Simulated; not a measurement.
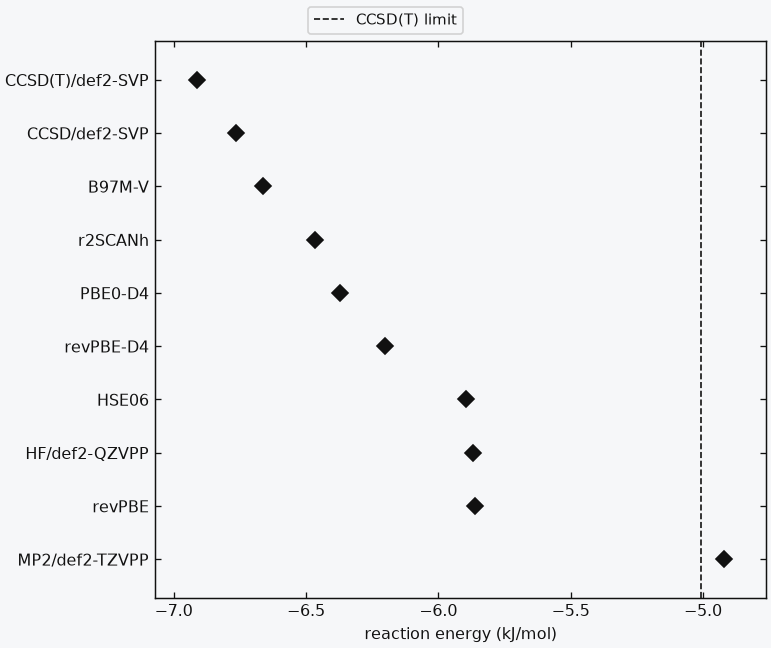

Electronic reaction energy of CH₄AlFO (C[O][AlH][F]) + C₄H₁₀O (COC(C)C) → C₃H₈AlFO (CC(C)[O][AlH][F]) + C₂H₆O (COC) (SMILES in brackets) at several levels (functionals in def2-TZVPP unless a basis is named), isolated molecules at PBE0-D4 triple-zeta geometries, minima by their frequencies, no zero-point or thermal terms. The line is frozen-core CCSD(T) at the basis limit (MP2 extrapolated from triple and quadruple zeta, plus CCSD(T) less MP2 in a smaller set). No dispersion term is added to r2SCANh, HSE06 and revPBE. The distance of CCSD(T)/def2-SVP, CCSD/def2-SVP and MP2/def2-TZVPP to the limit includes basis error.

Question: What range do the values span, the line included?

Answer: From −6.9 kJ/mol (CCSD(T)/def2-SVP) to −4.9 kJ/mol (MP2/def2-TZVPP).

Question: Give the values.

Answer:
```
           level  kJ/mol  less CCSD(T) limit
CCSD(T)/def2-SVP    −6.9                −1.9
   CCSD/def2-SVP    −6.8                −1.8
          B97M-V    −6.7                −1.7
         r2SCANh    −6.5                −1.5
         PBE0-D4    −6.4                −1.4
       revPBE-D4    −6.2                −1.2
           HSE06    −5.9                −0.9
   HF/def2-QZVPP    −5.9                −0.9
          revPBE    −5.9                −0.9
  MP2/def2-TZVPP    −4.9                 0.1
   CCSD(T) limit    −5.0                 0.0
```

Note: one conformer of each flexible molecule.
